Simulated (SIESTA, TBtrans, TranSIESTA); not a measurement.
# Green-function transport: 1 layer of Rh in Ta(100), on the host's in-plane sites, first of a series, part 2 of 4

How does the conductance change along a series of junctions, the first being 1 layer of Rh in Ta(100), on the host's in-plane sites? The current runs along the third cell vector; the first and last atoms are layers of the leads.

SIESTA 5.4.2, TranSIESTA 5.4.2 and TBtrans 5.4.2; PBE, numerical atomic orbitals (DZP), PseudoDojo norm-conserving files converted to PSML; Green functions with half-infinite leads (the session's first sound run).

So far. Step 2 (One principal layer of the lead): SIESTA lists orbital radii in bohr. The longest on the lead's atoms, 6.78 bohr, is 3.59 Å, so two such orbitals overlap up to 7.17 Å; the nearest atoms of layers two apart are 8.63 Å apart. The projectors of the pseudopotentials let the Hamiltonian reach a little farther than the overlap.

**3. The junction at zero bias, 14 atoms, case layers 1**

This step: PBE, numerical atomic orbitals (DZP), PseudoDojo norm-conserving files converted to PSML; open system by non-equilibrium Green functions (TranSIESTA 5.4.2).

Now the junction itself. A periodic cycle gives a start, then the density is found from Green functions with open boundaries, summed on a complex contour that starts below the deepest valence shell.

DEV.fdf reads:

```
SystemLabel DEV
NumberOfAtoms 14
NumberOfSpecies 2
%block ChemicalSpeciesLabel
  1 73 Ta
  2 45 Rh
%endblock ChemicalSpeciesLabel
LatticeConstant 1.0 Ang
%block LatticeVectors
  3.320000 0.000000 0.000000
  0.000000 3.320000 0.000000
  0.000000 0.000000 22.854266
%endblock LatticeVectors
AtomicCoordinatesFormat Ang
%block AtomicCoordinatesAndAtomicSpecies
  0.000000 0.000000 0.830000 1
  1.660000 1.660000 2.490000 1
  0.000000 0.000000 4.150000 1
  1.660000 1.660000 5.810000 1
  0.000000 0.000000 7.470000 1
  1.660000 1.660000 9.130000 1
  0.000000 0.000000 10.597133 2
  1.660000 1.660000 12.064266 1
  0.000000 0.000000 13.724266 1
  1.660000 1.660000 15.384266 1
  0.000000 0.000000 17.044266 1
  1.660000 1.660000 18.704266 1
  0.000000 0.000000 20.364266 1
  1.660000 1.660000 22.024266 1
%endblock AtomicCoordinatesAndAtomicSpecies
XC.Functional GGA
XC.Authors PBE
PAO.BasisSize DZP
PAO.EnergyShift 0.01 Ry
PAO.SplitNorm 0.15
Mesh.Cutoff 300 Ry
ElectronicTemperature 300 K
Spin non-polarized
MaxSCFIterations 200
SCF.MustConverge true
SCF.DM.Tolerance 0.002
SCF.H.Tolerance 0.03 eV
TS.SCF.DM.Tolerance 0.0001
TS.SCF.H.Tolerance 2.205e-04 Ry
SCF.Mixer.Method Pulay
SCF.Mixer.Weight 0.05
SCF.Mixer.History 10
WriteMullikenPop 1
%block kgrid.MonkhorstPack
  8 0 0 0.0
  0 8 0 0.0
  0 0 2 0.0
%endblock kgrid.MonkhorstPack
%block TS.Elecs
  Left
  Right
%endblock TS.Elecs
%block TS.Elec.Left
  HS ELEC.TSHS
  DM-init bulk
  chemical-potential Left
  semi-inf-direction -A3
  electrode-position 1
  bulk true
  Eta 0.0001 eV
  Out-of-core true
  tbt.Out-of-core false
%endblock TS.Elec.Left
%block TS.Elec.Right
  HS ELEC.TSHS
  DM-init bulk
  chemical-potential Right
  semi-inf-direction +A3
  electrode-position end -1
  bulk true
  Eta 0.0001 eV
  Out-of-core true
  tbt.Out-of-core false
%endblock TS.Elec.Right
%block TS.ChemPots
  Left
  Right
%endblock TS.ChemPots
%block TS.ChemPot.Left
  mu V/2
  contour.eq
    begin
      C-Left
      T-Left
    end
%endblock TS.ChemPot.Left
%block TS.Contour.C-Left
  part circle
  from -100.0 eV + V/2 to -10 kT + V/2
  points 40
  method g-legendre
%endblock TS.Contour.C-Left
%block TS.Contour.T-Left
  part tail
  from prev to inf
  points 10
  method g-fermi
%endblock TS.Contour.T-Left
%block TS.ChemPot.Right
  mu -V/2
  contour.eq
    begin
      C-Right
      T-Right
    end
%endblock TS.ChemPot.Right
%block TS.Contour.C-Right
  part circle
  from -100.0 eV - V/2 to -10 kT - V/2
  points 40
  method g-legendre
%endblock TS.Contour.C-Right
%block TS.Contour.T-Right
  part tail
  from prev to inf
  points 10
  method g-fermi
%endblock TS.Contour.T-Right
TS.Elecs.Neglect.Principal true
TS.Contours.Eq.Pole 2.5 eV
%block TS.Contours.nEq
  neq
%endblock TS.Contours.nEq
%block TS.Contour.nEq.neq
  part line
  from -|V|/2 - 5 kT to |V|/2 + 5 kT
  delta 0.02 eV
  method mid-rule
%endblock TS.Contour.nEq.neq
Diag.ParallelOverK true
SaveElectrostaticPotential true
DM.UseSaveDM true
SolutionMethod transiesta
TS.Voltage 0 eV
TS.SCF.dQ.Converge false
TS.Contours.nEq.Eta 0.005 eV
```

Launch:

```bash
OMP_NUM_THREADS=1 mpirun -n 4 siesta DEV.fdf > s0.scf0.out
```

What it wrote:

```text
[set-up: chosen lines alone; mixer, timer, moment and ruler lines and repeats of a warning are left out throughout]
                           *  WELCOME TO SIESTA  *
reinit: Reading from file DEV.fdf
reinit: System Label: DEV
Semicore shell(s) with  8 electrons included in the valence for Ta
Semicore shell(s) with  8 electrons included in the valence for Rh
# WARNING: This information might be incomplete!
siesta: System type = bulk
initatomlists: Number of atoms, orbitals, and projectors:     14   266   434
redata: Spin configuration                          = none
redata: Mesh Cutoff                                 =   300.0000 Ry
redata: Max. number of SCF Iter                     =      200
Total number of electrons:   186.000000
siesta: k-grid: Number of k-points = 77
Electrode: Left has very few k-points in the semi-infinite direction, at least 20 is recommended.
ts: Voltage                                         =    0.0000 Volts
ts: Electronic temperature                          =  300.000000 K
ts: Solution method                                 =    BTD
ts:           >> Electrodes <<
ts: >> Left
ts:   Semi-infinite direction for electrode         = negative wrt. E3
ts:   Chemical shift                                =    0.000000 eV
ts:   Electronic temperature                        =  300.000000 K
ts:   Bulk H, S in electrode region                 =    T
ts: >> Right
ts:   Semi-infinite direction for electrode         = positive wrt. E3
ts:   Chemical shift                                =    0.000000 eV
ts:   Electronic temperature                        =  300.000000 K
ts:   Bulk H, S in electrode region                 =    T
ts:            >> Residual contour <<
ts:    Number of poles                              =   16
ts:          >> Equilibrium contour <<
 Left principal cell is perfect!
 Right principal cell is perfect!
Attempting to read DM, EDM from TSDE file... Failed...
Attempting to read DM from file... Failed...
transiesta: Initialization run using siesta
InitMesh: MESH = 36 x 36 x 240 = 311040
InitMesh: Mesh cutoff (required, used) =   300.000   304.782 Ry
[...]
iscf     Eharris(eV)        E_KS(eV)     FreeEng(eV)     dDmax    Ef(eV) dHmax(eV)
   scf:    1   -25899.007672   -26105.924302   -26105.958926  0.908056 -2.659692129.214158
   scf:    2   -19413.236283   -24176.872415   -24176.906069  1.695930 -4.320993554.810812
   scf:    3   -26291.236235   -26198.899222   -26198.939532  1.023752 -2.753498 12.365453
   scf:    4   -26192.270264   -26201.100260   -26201.133613  0.120831 -2.840329 30.851924
   scf:    5   -26208.264394   -26206.900759   -26206.937816  0.067773 -3.009952  4.534551
   scf:    6   -26208.409364   -26208.735381   -26208.770673  0.149694 -3.200798 16.854879
   scf:    7   -26209.151388   -26208.998099   -26209.033413  0.008352 -3.218997 15.691980
   scf:    8   -26187.586998   -26205.120509   -26205.152915  0.140024 -3.579319 26.704681
   scf:    9   -26213.347600   -26211.751995   -26211.783623  0.060220 -3.620085  4.652115
   scf:   10   -26210.591874   -26211.588863   -26211.619959  0.020646 -3.610706  6.781854
   scf:   11   -26211.689147   -26211.869559   -26211.900988  0.024887 -3.663794  1.619016
   scf:   12   -26211.809946   -26211.854403   -26211.885665  0.007107 -3.673251  0.982620
   scf:   13   -26211.882316   -26211.887820   -26211.919065  0.010293 -3.658378  1.339580
   scf:   14   -26211.915991   -26211.910830   -26211.942272  0.006159 -3.653981  0.219546
   scf:   15   -26211.911291   -26211.911221   -26211.942715  0.001015 -3.655134  0.055502
   scf:   16   -26211.911351   -26211.911298   -26211.942863  0.000939 -3.656469  0.046718
   scf:   17   -26211.911287   -26211.911306   -26211.942922  0.000757 -3.658593  0.045241
   scf:   18   -26211.911292   -26211.911311   -26211.942931  0.000131 -3.657985  0.054231
   scf:   19   -26211.911325   -26211.911331   -26211.942991  0.001064 -3.661952  0.014925
SCF Convergence by DM+H criterion
max |DM_out - DM_in|         :     0.0010641251
max |H_out - H_in|      (eV) :     0.0149246001
SCF cycle converged after 19 iterations
[...]
*  WELCOME TO TRANSIESTA  *
[...]
transiesta: Initializing bulk DM in electrodes.
[...]
transiesta: Charge distribution, target =    186.00000
Total charge                  [Q]  :    186.01952
Device                        [D]  :     80.00840
Left                          [E1] :    49.98547
Left                 / device [C1] :     2.01375
Right                         [E2] :    49.98547
Right                / device [C2] :     2.01190
Other                         [O]  :      2.01453
Excess charge                [dQ]  :  1.95208E-02
ts-q:         D        E1        C1        E2        C2         dQ
ts-q:    80.199    49.985     2.014    49.985     2.085  0.283E+00
[...]
iscf     Eharris(eV)        E_KS(eV)     FreeEng(eV)     dDmax    Ef(eV) dHmax(eV)
ts-scf:    1   -30920.606365   -30917.892405   -30917.892405  0.065781 -3.661952  3.648147
ts-q:   466.822    49.985   -55.542    49.985  -723.196 -0.396E+03
ts-scf:    2  5632849.255421  1481887.208796  1481887.208796291.793874 -3.661952**********
[... further lines left out ...]
ts-q:    80.001    49.985     1.992    49.985     2.012 -0.872E-02
ts-scf:   25   -30914.235770   -30914.221042   -30914.221042  0.000273 -3.661952  0.179518
ts-q:    80.003    49.985     1.993    49.985     2.012 -0.634E-02
ts-scf:   26   -30914.276933   -30914.248655   -30914.248655  0.000771 -3.661952  0.144976
ts-q:    80.005    49.985     1.994    49.985     2.014 -0.175E-02
ts-scf:   27   -30914.335671   -30914.291614   -30914.291614  0.001621 -3.661952  0.067644
ts-q:    80.005    49.985     1.994    49.985     2.014 -0.109E-02
ts-scf:   28   -30914.284676   -30914.288064   -30914.288064  0.000471 -3.661952  0.050865
ts-q:    80.005    49.985     1.995    49.985     2.013 -0.120E-02
ts-scf:   29   -30914.329017   -30914.308557   -30914.308557  0.000569 -3.661952  0.037126
ts-q:    80.006    49.985     1.995    49.985     2.013 -0.113E-02
ts-scf:   30   -30914.325382   -30914.316964   -30914.316964  0.000339 -3.661952  0.016602
ts-q:    80.006    49.985     1.995    49.985     2.012 -0.112E-02
ts-scf:   31   -30914.322977   -30914.319971   -30914.319971  0.000616 -3.661952  0.011493
ts-q:    80.007    49.985     1.994    49.985     2.012 -0.630E-03
ts-scf:   32   -30914.365364   -30914.342607   -30914.342607  0.000520 -3.661952  0.006667
ts-q:    80.008    49.985     1.994    49.985     2.012 -0.659E-03
ts-scf:   33   -30914.358953   -30914.350784   -30914.350784  0.000331 -3.661952  0.004565
ts-q:    80.008    49.985     1.994    49.985     2.012 -0.866E-03
ts-scf:   34   -30914.344147   -30914.347491   -30914.347491  0.000204 -3.661952  0.002843
ts-q:    80.008    49.985     1.994    49.985     2.012 -0.960E-03
ts-scf:   35   -30914.354452   -30914.350984   -30914.350984  0.000161 -3.661952  0.001415
ts-q:    80.008    49.985     1.994    49.985     2.012 -0.950E-03
ts-scf:   36   -30914.351419   -30914.351200   -30914.351200  0.000072 -3.661952  0.001329
SCF Convergence by DM+H criterion
max |DM_out - DM_in|         :     0.0000724129
max |H_out - H_in|      (eV) :     0.0013285686
     Q(TS) - Q(dev)          :    -0.0009497201
SCF cycle converged after 36 iterations
[...]
siesta: E_KS(eV) =           -26211.7364
[...]
Max    1.310213    constrained
[...]
Max    1.310213    constrained
[...]
transiesta: Charge distribution, target =    186.00000
Total charge                  [Q]  :    185.99905
Device                        [D]  :     80.00770
Left                          [E1] :    49.98547
Left                 / device [C1] :     1.99385
Right                         [E2] :    49.98547
Right                / device [C2] :     2.01203
Other                         [O]  :      2.01453
Excess charge                [dQ]  : -9.49720E-04
[...]
siesta: Final energy (eV):
siesta:  Band Struct. =   -5683.621416
siesta:       Kinetic =    7093.982284
siesta:       Hartree =    3793.724558
siesta:         Edftu =       0.000000
siesta:       Eso     =       0.000000
siesta:    Ext. field =       0.000000
siesta:         Exch. =   -5350.634179
siesta:         Corr. =    -392.229207
siesta:     Bulk bias =       0.000000
siesta:   Exch.-corr. =   -5742.863386
siesta:  Ion-electron =  -16340.729056
siesta:       Ion-ion =  -15015.850833
siesta:       Ekinion =       0.000000
siesta: D3 dispersion =       0.000000
siesta:         Total =  -26211.736432
ts:         E-dN  =       0.000000
ts:     Band Stru =   -2554.910883
ts:       Kinetic =    3395.605565
ts:      Ion-elec =  -17344.967105
ts:         Total =  -30914.351200
siesta:         Fermi =      -3.661952
siesta: Atomic forces (eV/Ang):
siesta:      1   -0.000000    0.000000    0.008207
siesta:      2   -0.000000    0.000000    0.013840
siesta:      3   -0.000001    0.000003    0.072106
siesta:      4    0.000001   -0.000003    0.463794
siesta:      5   -0.000000    0.000001   -0.351355
siesta:      6   -0.000001    0.000004   -1.310213
siesta:      7    0.000001   -0.000011    0.002550
siesta:      8   -0.000001    0.000005    1.198343
siesta:      9    0.000000    0.000001    0.235670
siesta:     10   -0.000001   -0.000000   -0.438222
siesta:     11   -0.000000   -0.000004    0.121642
siesta:     12    0.000001    0.000004    0.021682
siesta:     13    0.000000    0.000000   -0.004588
siesta:     14   -0.000000    0.000000   -0.007185
siesta: ----------------------------------------
siesta:    Tot    0.000000    0.000000    0.026271
[...]
WARNING: BASIS_ENTHALPY and BASIS_HARRIS_ENTHALPY files are deprecated. They will be removed in future releases.
[...]
Mulliken Atomic Populations:
Atom #   charge [q] valence [e]  Species
     1     0.000000   13.000000  Ta
     2    -0.000066   13.000066  Ta
     3     0.001095   12.998905  Ta
     4     0.009314   12.990686  Ta
     5    -0.017820   13.017820  Ta
     6     0.264041   12.735959  Ta
     7    -0.512808   17.512808  Rh
     8     0.263572   12.736428  Ta
     9    -0.025463   13.025463  Ta
    10     0.017835   12.982165  Ta
    11     0.002603   12.997397  Ta
    12    -0.001353   13.001353  Ta
    13     0.000002   12.999998  Ta
    14     0.000000   13.000000  Ta
--------------------
 Total     0.000950
[...]
Job completed
Job completed
```

Run time: 4.2 min. Hardware: 4 MPI ranks of Arm Neoverse V1, shared host; peak memory 1 GiB.

This step gave:

| Item | Value |
| --- | --- |
| orbitals | 266 |
| excess charge of the open region | -9.50e-4 e |

The open region is not held to a fixed charge; it ends 9.5e-4 electron under neutrality, which is small. The largest force on an atom between the electrode layers and over 3 Å from them is 1.3 eV/Å, so this geometry lies well off its minimum at this level.

**4. Transmission at zero bias, 14 atoms, case layers 1**

This step: PBE, numerical atomic orbitals (DZP), PseudoDojo norm-conserving files converted to PSML; open system by non-equilibrium Green functions (TBtrans 5.4.2).

With the Hamiltonian fixed, the transmission follows on an energy grid along the real axis; no further self-consistency is needed.

TBT.fdf reads:

```
TS.Voltage 0 eV
%block TBT.k
  16 0 0 0.0
  0 16 0 0.0
  0 0 1 0.0
%endblock TBT.k
%block TBT.Contour.line
  from -1.02 eV to 1.02 eV
  delta 0.04 eV
  method mid-rule
%endblock TBT.Contour.line
TBT.T.Bulk true
TBT.DOS.Gf true
TBT.T.Eig 0
TBT.Elecs.Eta 0.0001 eV
%include DEV.fdf
```

Launch:

```bash
OMP_NUM_THREADS=1 mpirun -n 4 tbtrans TBT.fdf > s0.tbt0.out
```

What it wrote:

```text
[set-up: chosen lines alone; mixer, timer, moment and ruler lines and repeats of a warning are left out throughout]
                           *  WELCOME TO TBtrans  *
reinit: Reading from file TBT.fdf
reinit: System Label: DEV
tbt: Number of transport k-points = 130
tbt: Electronic temperature (reference)             =  300.0000 K
tbt: No applied bias
tbt:           >> Electrodes <<
tbt: >> Left
tbt:   Chemical shift                               =    0.000000 eV
tbt:   Electronic temperature                       =  300.000000 K
tbt:   Electrode self-energy imaginary Eta          =  0.1000E-03 eV
tbt: >> Right
tbt:   Chemical shift                               =    0.000000 eV
tbt:   Electronic temperature                       =  300.000000 K
tbt:   Electrode self-energy imaginary Eta          =  0.1000E-03 eV
ts:              >> TBtrans contour <<
 Left principal cell is perfect!
 Right principal cell is perfect!
Region (6): [A]-device
  [ 5 -- 10 ]
  [ 1 -- 4 ]
  [ 5 -- 8 ]
  [ 11 -- 14 ]
  [ 7 -- 10 ]
Region (3): [TRI] device region
tbt: [memory] sum of electrode and sparse: 10.299 MB
tbt: Estimated file size of DEV.TBT.nc: 6.812 MB
[...]
Currents (ensure entire Fermi function window):
Left -> Right, V [V] / I [A]:  0.00000     V /  0.00000     A
Left -> Right, V [V] / P [W]:  0.00000     V /  0.00000     W
```

Run time: 87 s. Hardware: 4 MPI ranks; peak memory 0.2 GiB.

This step gave:

- transmission at the Fermi level: 1.212
- open channels of the lead: 2.557
- conductance: 1.225 G₀
- conductance per area: 8.61e14 S/m²

One spin. Table of transmission by energy, zero at the Fermi level:

```
energy (eV)  transmission
     -1.000         0.839
     -0.800         0.788
     -0.600         0.796
     -0.400         0.940
     -0.200          1.22
     -0.120          1.26
      0.000          1.21
      0.200          1.19
      0.400          1.09
      0.600         0.800
      0.800         0.546
      1.000         0.487
```

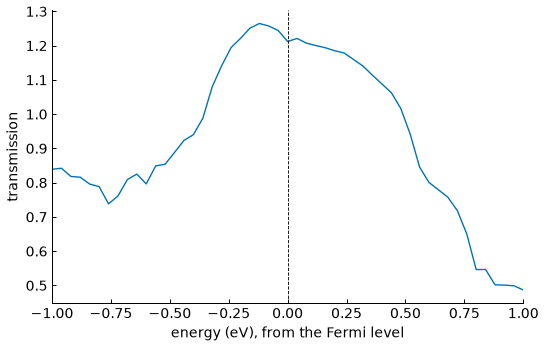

Transmission, plotted against energy.

At the mean Fermi level; k in fractions of b1, b2. Transmission by k, the first 40 of 130 rows:

```
     k1      k2    weight        t
-0.4375       0  0.007812     2.73
 -0.375       0  0.007812    2.594
-0.3125       0  0.007812    2.081
  -0.25       0  0.007812    1.819
-0.1875       0  0.007812    1.412
 -0.125       0  0.007812   0.1869
-0.0625       0  0.007812  0.01607
      0       0  0.003906   0.6161
    0.5       0  0.003906    2.377
-0.4375  0.0625  0.007812    2.796
 -0.375  0.0625  0.007812    2.636
-0.3125  0.0625  0.007812    2.038
  -0.25  0.0625  0.007812    1.445
-0.1875  0.0625  0.007812    1.109
 -0.125  0.0625  0.007812  0.03567
-0.0625  0.0625  0.007812  0.06621
      0  0.0625  0.007812  0.01607
 0.0625  0.0625  0.007812  0.06621
  0.125  0.0625  0.007812  0.03567
 0.1875  0.0625  0.007812    1.109
   0.25  0.0625  0.007812    1.445
 0.3125  0.0625  0.007812    2.038
  0.375  0.0625  0.007812    2.636
 0.4375  0.0625  0.007812    2.796
    0.5  0.0625  0.007812    2.625
-0.4375   0.125  0.007812    2.313
 -0.375   0.125  0.007812    2.135
-0.3125   0.125  0.007812    1.007
  -0.25   0.125  0.007812    1.065
-0.1875   0.125  0.007812   0.8034
 -0.125   0.125  0.007812   0.7845
-0.0625   0.125  0.007812  0.03567
      0   0.125  0.007812   0.1869
 0.0625   0.125  0.007812  0.03567
  0.125   0.125  0.007812   0.7845
 0.1875   0.125  0.007812   0.8034
   0.25   0.125  0.007812    1.065
 0.3125   0.125  0.007812    1.007
  0.375   0.125  0.007812    2.135
 0.4375   0.125  0.007812    2.313
```

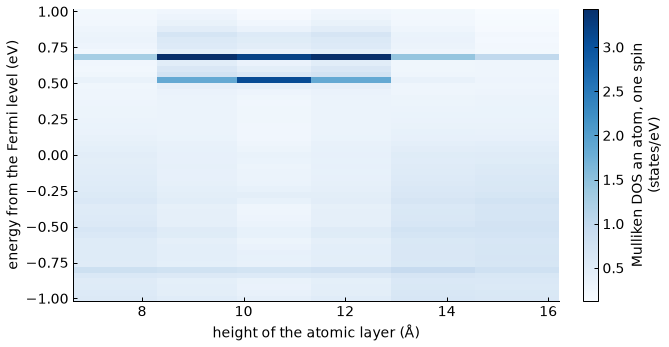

Mulliken DOS an atom, one spin over height of the atomic layer and energy from the Fermi level.

One spin. The open channels of the lead by energy, zero at the Fermi level:

```
energy (eV)  open channels of the lead
     -1.000                       2.18
     -0.880                       2.10
     -0.760                       2.28
     -0.640                       2.24
     -0.520                       2.38
     -0.400                       2.73
     -0.280                       3.20
     -0.160                       2.81
     -0.040                       2.57
      0.000                       2.56
      0.040                       2.56
      0.160                       2.10
      0.280                       1.96
      0.400                       1.93
      0.520                       1.62
      0.640                       1.31
      0.760                      0.992
      0.880                      0.992
      1.000                      0.898
```

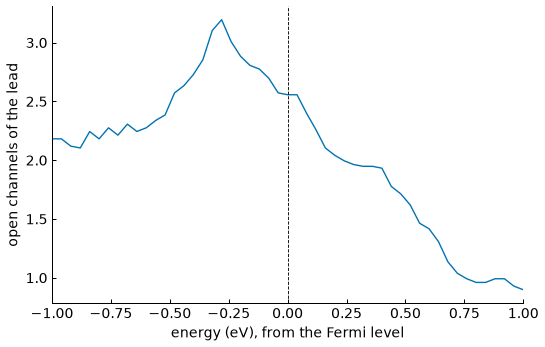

Open channels of the lead, plotted against energy.

One spin; device region. Density of states, device against energy, zero at the Fermi level; read off at these points:

```
energy (eV)  density of states, device (states/eV)
     -1.000                                   3.30
     -0.880                                   3.01
     -0.800                                   4.85
     -0.760                                   3.08
     -0.640                                   3.10
     -0.520                                   3.62
     -0.400                                   3.00
     -0.280                                   3.28
     -0.160                                   2.80
     -0.040                                   2.61
      0.000                                   2.69
      0.040                                   2.49
      0.160                                   2.01
      0.280                                   1.89
      0.400                                   1.82
      0.520                                   7.82
      0.640                                   2.12
      0.680                                   14.4
      0.760                                   2.43
      0.880                                   2.02
      1.000                                   1.17
```

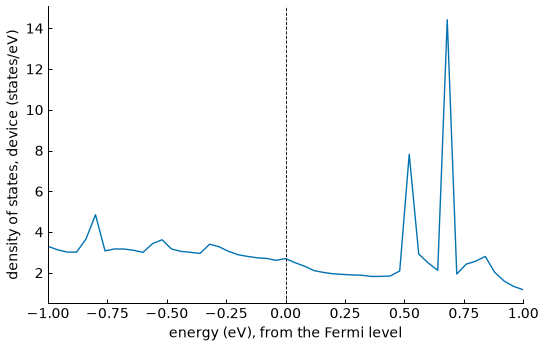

Density of states, device, plotted against energy.

The conductance is 1.23 G0. By hand: With G0 = 2e²/h = 77.48 µS, G = 1.23 × 77.48 µS = 94.9 µS, a resistance of 10.5 kΩ a cell. Per area that is a resistance of 0.00116 Ω µm², or 0.605 fΩ m² once the contact resistance of the lead's 2.557 channels (thermal mean) is taken off.

(Continued in part 3 of 4.)

[Logs are printed without paths, hosts, clocks, repeated set-up lines and the standing remarks that a program may print on its own settings, such as how far it seeks lower states.]

[Hosts, paths, dates, database ids (printed as entryN), source tags and the programs' standing remarks are cut or masked in the printed files.]

[The hand estimate by Mott's formula is printed only where it lies within 25 % of the full integral.]
